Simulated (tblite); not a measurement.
## Run report: C7H13BSi, saddle-point search

The run: saddle-point search of C7H13BSi, SMILES CB(C)[C@@H]1C=CC([SiH3])=C1. Method and program: GFN2-xTB saddle search (eigenvector following) and harmonic vibrations, gas phase (tblite 0.8.0).

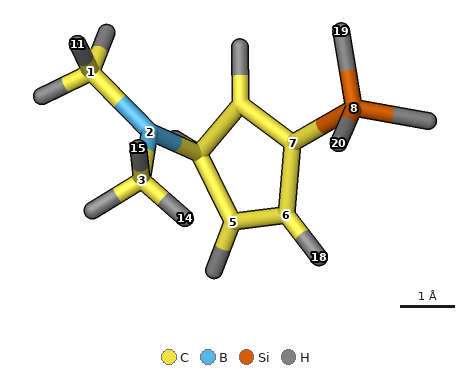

**Figure 1.** The input geometry (stick view, seen at a tilt; atoms are numbered from 1 in the order of the input). Bond lengths as drawn: B–C 1.59 to 1.67 Å, C–C 1.37 to 1.47 Å, C–H 1.07 to 1.09 Å, C–Si 1.87 Å and H–Si 1.47 Å.

**Results in brief**

| quantity | value |
| --- | --- |
| outcome | converged |
| total energy | −667.3297 eV |
| point group | C1 |
| hardware | 1 CPU thread, shared host |
| wall time | 9.2 s |
| peak memory | 0.2 GiB |

**The input**
```
{"job": {"xc": "GFN2-xTB", "basis": "xTB", "kind": "saddle"}, "charge": 0, "multiplicity": 1}
C     -2.409441     0.487189     1.033223
B     -1.211611    -0.047631     0.135063
C     -0.949439    -1.611044     0.098070
C     -0.648408     1.006868    -1.024314
C      0.090661     0.316524    -2.047153
C      1.300637    -0.070182    -1.541008
C      1.432175     0.388262    -0.208277
Si     2.850615     0.013256     0.953492
C      0.264473     1.075945     0.121935
H     -2.378803     1.559822     1.212006
H     -2.443848    -0.008399     2.001891
H     -3.365376     0.275205     0.554444
H     -1.816604    -2.129572    -0.310042
H     -0.087889    -1.908337    -0.494876
H     -0.807886    -2.009856     1.101625
H     -1.353008     1.787257    -1.265514
H     -0.305610     0.073818    -3.017129
H      2.043295    -0.653938    -2.055865
H      2.566300     0.637319     2.248880
H      2.960749    -1.439604     1.127227
H      4.107162     0.531848     0.404168
H      0.161855     1.725252     0.972153
```

The first line tells a small driver script what to run in tblite; the rest is the geometry in Å.

Run as:
```bash
OMP_NUM_THREADS=1 python <driver script> task.json out
```

**What the program printed**
```
step      E/eV     max force
  0    -667.32400   0.0286
  1    -667.32757   0.1199
  2    -667.32614   0.0377
  3    -667.32756   0.0189
  4    -667.32853   0.0777
  5    -667.32826   0.0094
  6    -667.32881   0.0114
  7    -667.32907   0.0230
  8    -667.32923   0.0179
  9    -667.32917   0.0719
 10    -667.32931   0.0171
 11    -667.32940   0.0041
 12    -667.32947   0.0153
 13    -667.32954   0.0166
 14    -667.32959   0.0120
 15    -667.32963   0.0087
 16    -667.32966   0.0061
 17    -667.32966   0.0032
lowest wavenumbers (cm-1): -90.7 42.0 76.1 105.8 138.8 160.2
```

**Trajectory as extended XYZ (Å, eV, eV/Å), 12 frames, from step=0 to step=17**
```
22
Properties=species:S:1:pos:R:3:forces:R:3 step=0 energy=-667.32400
C    -2.4094    0.4872    1.0332    0.0020  -0.0030  -0.0060
B    -1.2116   -0.0476    0.1351    0.0250   0.0110   0.0040
C    -0.9494   -1.6110    0.0981   -0.0070   0.0060   0.0030
C    -0.6484    1.0069   -1.0243   -0.0120   0.0010  -0.0040
C     0.0907    0.3165   -2.0472   -0.0080  -0.0090   0.0060
C     1.3006   -0.0702   -1.5410   -0.0060  -0.0070  -0.0030
C     1.4322    0.3883   -0.2083    0.0150  -0.0040   0.0010
Si    2.8506    0.0133    0.9535    0.0010  -0.0100   0.0060
C     0.2645    1.0759    0.1219   -0.0050  -0.0250   0.0130
H    -2.3788    1.5598    1.2120   -0.0140   0.0020  -0.0070
H    -2.4438   -0.0084    2.0019    0.0030   0.0120   0.0060
H    -3.3654    0.2752    0.5544   -0.0070  -0.0030  -0.0060
H    -1.8166   -2.1296   -0.3100   -0.0100   0.0030  -0.0110
H    -0.0879   -1.9083   -0.4949   -0.0070   0.0020   0.0060
H    -0.8079   -2.0099    1.1016    0.0090   0.0050   0.0040
H    -1.3530    1.7873   -1.2655   -0.0080   0.0020   0.0090
H    -0.3056    0.0738   -3.0171    0.0150   0.0110  -0.0160
H     2.0433   -0.6539   -2.0559    0.0090  -0.0010  -0.0040
H     2.5663    0.6373    2.2489    0.0160   0.0070  -0.0100
H     2.9607   -1.4396    1.1272    0.0150   0.0030   0.0020
H     4.1072    0.5318    0.4042   -0.0090   0.0020  -0.0030
H     0.1619    1.7253    0.9722   -0.0150  -0.0040   0.0140
22
Properties=species:S:1:pos:R:3:forces:R:3 step=1 energy=-667.32757
C    -2.4191    0.4830    1.0248   -0.0750   0.0210   0.0350
B    -1.2107   -0.0498    0.1388    0.0030   0.0020   0.0030
C    -0.9614   -1.6151    0.0881   -0.0030   0.0030   0.0010
C    -0.6436    1.0133   -1.0163    0.0000   0.0030   0.0020
C     0.0989    0.3352   -2.0416   -0.0040  -0.0030  -0.0010
C     1.3057   -0.0621   -1.5323   -0.0020  -0.0010   0.0030
C     1.4292    0.3757   -0.1934    0.0070  -0.0020  -0.0030
Si    2.8619    0.0090    0.9539    0.0260   0.0040   0.0300
C     0.2565    1.0577    0.1418   -0.0040  -0.0080  -0.0050
H    -2.4407    1.5685    1.1354   -0.0130  -0.1170  -0.0060
H    -2.4066    0.0483    2.0266   -0.0120   0.0560  -0.0920
H    -3.3741    0.1883    0.5808    0.0960   0.0380   0.0610
H    -1.8309   -2.1239   -0.3278   -0.0010   0.0020  -0.0030
H    -0.0997   -1.9126   -0.5044   -0.0020   0.0010   0.0020
H    -0.8244   -2.0231    1.0887    0.0010   0.0020  -0.0010
H    -1.3510    1.7938   -1.2479   -0.0010  -0.0010   0.0020
H    -0.2862    0.1130   -3.0215    0.0080   0.0050   0.0040
H     2.0514   -0.6379   -2.0521    0.0020   0.0010   0.0000
H     2.6356    0.7058    2.2264    0.0150  -0.0240  -0.0520
H     2.9428   -1.4379    1.1945    0.0050   0.0350  -0.0030
H     4.1146    0.4692    0.3410   -0.0410  -0.0160   0.0200
H     0.1519    1.7015    0.9965   -0.0040  -0.0010   0.0020
22
Properties=species:S:1:pos:R:3:forces:R:3 step=3 energy=-667.32756
C    -2.4173    0.4862    1.0263   -0.0090   0.0030   0.0040
B    -1.2121   -0.0495    0.1378    0.0070   0.0040   0.0020
C    -0.9591   -1.6141    0.0937   -0.0020   0.0020   0.0000
C    -0.6450    1.0099   -1.0190   -0.0020   0.0010   0.0000
C     0.0967    0.3290   -2.0440   -0.0020  -0.0020   0.0010
C     1.3046   -0.0653   -1.5360   -0.0020  -0.0020   0.0010
C     1.4303    0.3771   -0.1985    0.0030  -0.0020   0.0010
Si    2.8594    0.0096    0.9529    0.0000  -0.0020   0.0000
C     0.2587    1.0600    0.1360   -0.0020  -0.0070   0.0030
H    -2.4212    1.5666    1.1577   -0.0080  -0.0160  -0.0060
H    -2.4209    0.0343    2.0174   -0.0010   0.0130  -0.0120
H    -3.3722    0.2195    0.5723    0.0120   0.0000   0.0070
H    -1.8275   -2.1271   -0.3190   -0.0050   0.0010  -0.0040
H    -0.0971   -1.9119   -0.4982   -0.0030   0.0000   0.0010
H    -0.8201   -2.0169    1.0960    0.0010   0.0000   0.0010
H    -1.3512    1.7908   -1.2527   -0.0020   0.0000   0.0030
H    -0.2902    0.1030   -3.0220    0.0050   0.0050  -0.0020
H     2.0501   -0.6418   -2.0554    0.0020  -0.0010   0.0000
H     2.6104    0.6762    2.2336    0.0060   0.0040  -0.0010
H     2.9596   -1.4383    1.1658    0.0060  -0.0020   0.0020
H     4.1101    0.4985    0.3649   -0.0010   0.0010  -0.0050
H     0.1541    1.7042    0.9902   -0.0040  -0.0010   0.0040
22
Properties=species:S:1:pos:R:3:forces:R:3 step=4 energy=-667.32853
C    -2.4178    0.4839    1.0254   -0.0490   0.0080   0.0240
B    -1.2076   -0.0497    0.1418   -0.0020  -0.0060   0.0040
C    -0.9664   -1.6161    0.0848   -0.0040   0.0000   0.0010
C    -0.6418    1.0147   -1.0174    0.0030   0.0030   0.0000
C     0.1012    0.3378   -2.0411   -0.0010   0.0000   0.0000
C     1.3068   -0.0629   -1.5295   -0.0010   0.0000   0.0020
C     1.4273    0.3705   -0.1900    0.0040  -0.0010  -0.0010
Si    2.8632    0.0083    0.9548    0.0120   0.0020   0.0130
C     0.2525    1.0521    0.1450   -0.0030  -0.0020  -0.0030
H    -2.4529    1.5694    1.1170   -0.0070  -0.0690  -0.0020
H    -2.3918    0.0691    2.0342   -0.0080   0.0340  -0.0600
H    -3.3717    0.1690    0.5964    0.0630   0.0250   0.0380
H    -1.8361   -2.1186   -0.3386    0.0040   0.0040   0.0010
H    -0.1028   -1.9150   -0.5043   -0.0010   0.0000   0.0010
H    -0.8366   -2.0295    1.0843   -0.0010   0.0030  -0.0050
H    -1.3524    1.7926   -1.2470    0.0000  -0.0010   0.0000
H    -0.2796    0.1204   -3.0236    0.0030   0.0020   0.0010
H     2.0531   -0.6377   -2.0494    0.0010   0.0000   0.0000
H     2.6422    0.7093    2.2239    0.0060  -0.0110  -0.0230
H     2.9517   -1.4362    1.2004    0.0010   0.0160  -0.0010
H     4.1104    0.4701    0.3351   -0.0180  -0.0080   0.0090
H     0.1489    1.6985    0.9979   -0.0010   0.0010   0.0010
22
Properties=species:S:1:pos:R:3:forces:R:3 step=6 energy=-667.32881
C    -2.4201    0.4834    1.0238   -0.0070   0.0020   0.0030
B    -1.2089   -0.0501    0.1416    0.0010   0.0000   0.0010
C    -0.9659   -1.6161    0.0860   -0.0010   0.0000   0.0000
C    -0.6417    1.0147   -1.0162    0.0000   0.0010   0.0000
C     0.1011    0.3383   -2.0406    0.0000   0.0000   0.0000
C     1.3068   -0.0624   -1.5296    0.0000   0.0000   0.0010
C     1.4278    0.3705   -0.1899    0.0010   0.0000   0.0000
Si    2.8643    0.0079    0.9540    0.0020   0.0000   0.0020
C     0.2532    1.0517    0.1457   -0.0010  -0.0010   0.0000
H    -2.4541    1.5672    1.1174   -0.0020  -0.0110  -0.0020
H    -2.3975    0.0683    2.0307    0.0000   0.0060  -0.0080
H    -3.3721    0.1718    0.5935    0.0090   0.0020   0.0060
H    -1.8355   -2.1201   -0.3353   -0.0010   0.0010  -0.0010
H    -0.1028   -1.9147   -0.5038    0.0000   0.0000   0.0000
H    -0.8341   -2.0277    1.0858    0.0000   0.0000   0.0000
H    -1.3517    1.7933   -1.2455    0.0000   0.0000   0.0000
H    -0.2798    0.1217   -3.0231    0.0010   0.0010   0.0000
H     2.0532   -0.6368   -2.0500    0.0000   0.0000   0.0000
H     2.6453    0.7100    2.2214    0.0020  -0.0010  -0.0040
H     2.9523   -1.4356    1.2010    0.0000   0.0020   0.0010
H     4.1109    0.4675    0.3335   -0.0030  -0.0020   0.0000
H     0.1493    1.6970    0.9995   -0.0010   0.0000   0.0000
22
Properties=species:S:1:pos:R:3:forces:R:3 step=7 energy=-667.32907
C    -2.4193    0.4806    1.0255   -0.0150   0.0000   0.0080
B    -1.2091   -0.0510    0.1408    0.0000  -0.0010   0.0000
C    -0.9682   -1.6171    0.0794   -0.0010  -0.0010   0.0000
C    -0.6413    1.0162   -1.0151    0.0000   0.0000   0.0000
C     0.1029    0.3422   -2.0398    0.0000   0.0000   0.0000
C     1.3081   -0.0594   -1.5280    0.0000   0.0000   0.0000
C     1.4273    0.3707   -0.1874    0.0000   0.0000   0.0000
Si    2.8642    0.0081    0.9558    0.0070  -0.0010   0.0070
C     0.2517    1.0508    0.1483    0.0000   0.0000   0.0000
H    -2.4673    1.5654    1.1018   -0.0020  -0.0180   0.0000
H    -2.3795    0.0827    2.0392   -0.0020   0.0100  -0.0190
H    -3.3717    0.1479    0.6113    0.0190   0.0070   0.0110
H    -1.8362   -2.1174   -0.3496    0.0010   0.0010   0.0000
H    -0.1023   -1.9143   -0.5070    0.0000   0.0000   0.0000
H    -0.8430   -2.0339    1.0780   -0.0010   0.0010  -0.0020
H    -1.3517    1.7946   -1.2436    0.0000   0.0000   0.0000
H    -0.2764    0.1279   -3.0235    0.0000   0.0000   0.0000
H     2.0554   -0.6324   -2.0488    0.0000   0.0000   0.0000
H     2.6615    0.7346    2.2128    0.0030  -0.0060  -0.0110
H     2.9350   -1.4325    1.2270   -0.0010   0.0110  -0.0010
H     4.1132    0.4412    0.3203   -0.0100  -0.0050   0.0050
H     0.1467    1.6951    1.0027    0.0000   0.0000   0.0000
22
Properties=species:S:1:pos:R:3:forces:R:3 step=9 energy=-667.32917
C    -2.4163    0.4752    1.0305   -0.0440  -0.0010   0.0260
B    -1.2117   -0.0526    0.1360   -0.0020  -0.0010   0.0000
C    -0.9713   -1.6183    0.0663    0.0010  -0.0010   0.0000
C    -0.6418    1.0178   -1.0137    0.0000   0.0000   0.0000
C     0.1057    0.3480   -2.0397    0.0000   0.0000   0.0000
C     1.3104   -0.0529   -1.5273    0.0000   0.0000   0.0000
C     1.4271    0.3742   -0.1850    0.0000   0.0000   0.0000
Si    2.8616    0.0085    0.9602    0.0000  -0.0020  -0.0020
C     0.2507    1.0517    0.1504    0.0000   0.0000   0.0010
H    -2.4912    1.5612    1.0745   -0.0040  -0.0530   0.0050
H    -2.3391    0.1105    2.0561   -0.0110   0.0270  -0.0610
H    -3.3703    0.1026    0.6520    0.0590   0.0290   0.0290
H    -1.8345   -2.1138   -0.3779    0.0010   0.0000   0.0000
H    -0.0990   -1.9119   -0.5124   -0.0010   0.0000   0.0000
H    -0.8593   -2.0438    1.0627    0.0000   0.0000  -0.0010
H    -1.3508    1.7976   -1.2422    0.0000   0.0000   0.0000
H    -0.2718    0.1360   -3.0246    0.0000   0.0000   0.0000
H     2.0597   -0.6230   -2.0484    0.0000   0.0000   0.0000
H     2.6866    0.7764    2.1955    0.0000   0.0020   0.0020
H     2.8965   -1.4242    1.2745   -0.0010   0.0010   0.0000
H     4.1166    0.3889    0.3051    0.0000  -0.0010  -0.0010
H     0.1421    1.6920    1.0074    0.0000   0.0000  -0.0010
22
Properties=species:S:1:pos:R:3:forces:R:3 step=10 energy=-667.32931
C    -2.4174    0.4762    1.0289    0.0100   0.0000  -0.0070
B    -1.2099   -0.0525    0.1387    0.0000   0.0000   0.0000
C    -0.9698   -1.6184    0.0710    0.0000   0.0000   0.0000
C    -0.6418    1.0173   -1.0139    0.0000   0.0000   0.0000
C     0.1043    0.3460   -2.0394    0.0000   0.0000   0.0000
C     1.3094   -0.0550   -1.5273    0.0000   0.0000   0.0000
C     1.4270    0.3730   -0.1857    0.0000   0.0000   0.0000
Si    2.8630    0.0094    0.9585    0.0020   0.0000   0.0020
C     0.2506    1.0511    0.1501    0.0000   0.0000   0.0000
H    -2.4779    1.5603    1.0926    0.0010   0.0120  -0.0010
H    -2.3610    0.0926    2.0462    0.0030  -0.0060   0.0140
H    -3.3696    0.1270    0.6313   -0.0140  -0.0070  -0.0070
H    -1.8346   -2.1149   -0.3686    0.0000   0.0000   0.0000
H    -0.0996   -1.9132   -0.5103    0.0000   0.0000   0.0000
H    -0.8537   -2.0416    1.0678    0.0000   0.0000   0.0000
H    -1.3521    1.7959   -1.2419    0.0000   0.0000   0.0000
H    -0.2738    0.1333   -3.0239    0.0000   0.0000   0.0000
H     2.0580   -0.6260   -2.0485    0.0000   0.0000   0.0000
H     2.6824    0.7693    2.1984    0.0010  -0.0020  -0.0040
H     2.9068   -1.4250    1.2644   -0.0010   0.0030   0.0000
H     4.1159    0.4019    0.3060   -0.0030  -0.0020   0.0010
H     0.1437    1.6933    1.0058    0.0000   0.0000   0.0000
22
Properties=species:S:1:pos:R:3:forces:R:3 step=12 energy=-667.32947
C    -2.4182    0.4702    1.0296    0.0050   0.0000  -0.0030
B    -1.2113   -0.0542    0.1362    0.0000   0.0000   0.0000
C    -0.9679   -1.6194    0.0648    0.0000   0.0000   0.0000
C    -0.6428    1.0192   -1.0114    0.0000   0.0000   0.0000
C     0.1051    0.3521   -2.0388    0.0000   0.0000   0.0000
C     1.3105   -0.0484   -1.5274    0.0000   0.0000   0.0000
C     1.4270    0.3765   -0.1844    0.0010   0.0000   0.0000
Si    2.8615    0.0094    0.9604    0.0090  -0.0020   0.0070
C     0.2499    1.0520    0.1526    0.0000   0.0000   0.0000
H    -2.4874    1.5543    1.0867    0.0000   0.0050   0.0000
H    -2.3514    0.0939    2.0493    0.0010  -0.0030   0.0070
H    -3.3699    0.1098    0.6408   -0.0060  -0.0030  -0.0030
H    -1.8311   -2.1163   -0.3776    0.0000   0.0000   0.0000
H    -0.0963   -1.9109   -0.5160    0.0000   0.0000   0.0000
H    -0.8527   -2.0451    1.0607    0.0000   0.0000   0.0000
H    -1.3528    1.7987   -1.2381    0.0000   0.0000   0.0000
H    -0.2724    0.1415   -3.0239    0.0000   0.0000   0.0000
H     2.0603   -0.6165   -2.0497    0.0000   0.0000   0.0000
H     2.7104    0.8102    2.1791    0.0030  -0.0080  -0.0120
H     2.8692   -1.4167    1.3090    0.0000   0.0150  -0.0030
H     4.1196    0.3490    0.2874   -0.0130  -0.0040   0.0070
H     0.1408    1.6907    1.0107    0.0000   0.0000   0.0000
22
Properties=species:S:1:pos:R:3:forces:R:3 step=13 energy=-667.32954
C    -2.4190    0.4667    1.0296   -0.0010   0.0000   0.0010
B    -1.2119   -0.0552    0.1351    0.0000   0.0000   0.0000
C    -0.9665   -1.6200    0.0618    0.0000   0.0000   0.0000
C    -0.6434    1.0205   -1.0097    0.0000   0.0000   0.0000
C     0.1054    0.3557   -2.0383    0.0000   0.0000   0.0000
C     1.3110   -0.0445   -1.5274    0.0000   0.0000   0.0000
C     1.4270    0.3784   -0.1836    0.0010   0.0000   0.0000
Si    2.8610    0.0094    0.9613    0.0100  -0.0030   0.0070
C     0.2495    1.0524    0.1542    0.0000   0.0000   0.0000
H    -2.4912    1.5508    1.0856    0.0000  -0.0020   0.0000
H    -2.3494    0.0914    2.0498    0.0000   0.0010  -0.0020
H    -3.3706    0.1028    0.6426    0.0020   0.0010   0.0010
H    -1.8291   -2.1176   -0.3810    0.0000   0.0000   0.0000
H    -0.0945   -1.9097   -0.5194    0.0000   0.0000   0.0000
H    -0.8506   -2.0467    1.0572    0.0000   0.0000   0.0000
H    -1.3533    1.8002   -1.2355    0.0000   0.0000   0.0000
H    -0.2719    0.1464   -3.0238    0.0000   0.0000   0.0000
H     2.0615   -0.6110   -2.0505    0.0000   0.0000   0.0000
H     2.7282    0.8337    2.1664    0.0030  -0.0090  -0.0130
H     2.8479   -1.4102    1.3352    0.0000   0.0160  -0.0030
H     4.1208    0.3174    0.2766   -0.0140  -0.0040   0.0080
H     0.1393    1.6890    1.0137    0.0000   0.0000   0.0000
22
Properties=species:S:1:pos:R:3:forces:R:3 step=15 energy=-667.32963
C    -2.4209    0.4610    1.0292   -0.0010   0.0000   0.0000
B    -1.2129   -0.0571    0.1337    0.0000   0.0000   0.0000
C    -0.9642   -1.6212    0.0579    0.0000   0.0000   0.0000
C    -0.6444    1.0219   -1.0066    0.0000   0.0000   0.0000
C     0.1055    0.3608   -2.0371    0.0000   0.0000   0.0000
C     1.3115   -0.0388   -1.5274    0.0000   0.0000   0.0000
C     1.4272    0.3813   -0.1825    0.0000   0.0000   0.0000
Si    2.8609    0.0105    0.9622    0.0050  -0.0010   0.0040
C     0.2491    1.0527    0.1570    0.0000   0.0000   0.0000
H    -2.4928    1.5449    1.0901    0.0000  -0.0010   0.0000
H    -2.3531    0.0809    2.0477    0.0000   0.0000  -0.0010
H    -3.3719    0.0994    0.6389    0.0010   0.0010   0.0010
H    -1.8259   -2.1199   -0.3855    0.0000   0.0000   0.0000
H    -0.0918   -1.9081   -0.5241    0.0000   0.0000   0.0000
H    -0.8470   -2.0493    1.0526    0.0000   0.0000   0.0000
H    -1.3542    1.8023   -1.2307    0.0000   0.0000   0.0000
H    -0.2717    0.1534   -3.0230    0.0000   0.0000   0.0000
H     2.0630   -0.6027   -2.0520    0.0000   0.0000   0.0000
H     2.7584    0.8712    2.1441    0.0010  -0.0050  -0.0070
H     2.8160   -1.3968    1.3770    0.0000   0.0080  -0.0020
H     4.1218    0.2676    0.2597   -0.0070  -0.0020   0.0040
H     0.1374    1.6861    1.0187    0.0000   0.0000   0.0000
22
Properties=species:S:1:pos:R:3:forces:R:3 step=17 energy=-667.32966
C    -2.4222    0.4566    1.0290    0.0000   0.0000   0.0000
B    -1.2138   -0.0587    0.1326    0.0000   0.0000   0.0000
C    -0.9628   -1.6222    0.0546    0.0000   0.0000   0.0000
C    -0.6451    1.0229   -1.0042    0.0000   0.0000   0.0000
C     0.1056    0.3646   -2.0362    0.0000   0.0000   0.0000
C     1.3120   -0.0345   -1.5274    0.0000   0.0000   0.0000
C     1.4275    0.3834   -0.1816    0.0000   0.0000   0.0000
Si    2.8610    0.0114    0.9629    0.0020   0.0000   0.0010
C     0.2489    1.0529    0.1592    0.0000   0.0000   0.0000
H    -2.4945    1.5403    1.0929    0.0000   0.0000   0.0000
H    -2.3550    0.0737    2.0465    0.0000   0.0000   0.0000
H    -3.3730    0.0960    0.6371    0.0000   0.0000   0.0000
H    -1.8236   -2.1215   -0.3898    0.0000   0.0000   0.0000
H    -0.0898   -1.9069   -0.5276    0.0000   0.0000   0.0000
H    -0.8453   -2.0517    1.0486    0.0000   0.0000   0.0000
H    -1.3547    1.8039   -1.2270    0.0000   0.0000   0.0000
H    -0.2715    0.1587   -3.0224    0.0000   0.0000   0.0000
H     2.0643   -0.5964   -2.0530    0.0000   0.0000   0.0000
H     2.7823    0.8993    2.1262    0.0000  -0.0020  -0.0020
H     2.7923   -1.3849    1.4092    0.0000   0.0030  -0.0010
H     4.1216    0.2294    0.2477   -0.0020  -0.0010   0.0010
H     0.1359    1.6836    1.0226    0.0000   0.0000   0.0000
```

Hardware: one thread of Arm Neoverse V2. The machine was shared with other jobs.
